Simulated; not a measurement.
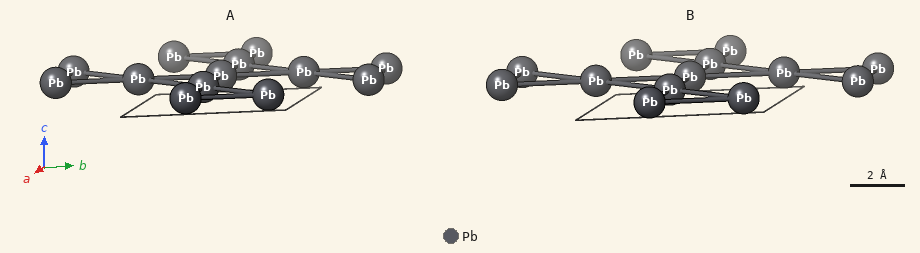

Two geometries of a free-standing layer of Pb (a generated structure, set up in P6/mmm) (coarse preliminary run), drawn at one scale. One is the start of a relaxation, the other its converged end. Style: ball-and-stick. Shown: the cell of the calculation, outlined in the plane, without the vacuum, slightly off an axis.

All numbers below come from an electronic-structure code, DFT PBE, scalar-relativistic, plane waves, PAW. (plane-wave cutoff 420 eV; k-point mesh 3 × 3 × 1; occupations gaussian; smearing width 0.1 eV; no spin polarisation; cell and atoms relaxed; force threshold 0.04 eV/Å; at most 70 steps)

Which geometry has the lower energy?

Answer. Structure A is the relaxed one. The energy falls by 282 meV per atom in 4 accepted moves (5 points after the start). All forces vanish by symmetry, so only the cell relaxes. The SCF was repeated once at an unchanged geometry on a basis and grid sized afresh for the cell, which shifted the energy by 0.5 meV per atom at most. The atoms keep their places relative to the cell and the layer's centre (all moves are under 0.005 Å). In the plane the drawn cell goes a 7.359 → 6.469 Å (−12.1 %), b 7.359 → 6.469 Å (−12.1 %). Among the contacts that change: Pb–Pb 3.679 → 3.234 Å. The program noted that it reset the height of the cell. Cost: 2 min on 1 thread of Intel(R) Xeon(R) Processor @ 2.50GHz (Skylake/Cascade Lake), on a shared host, peak memory 0.85 GiB.
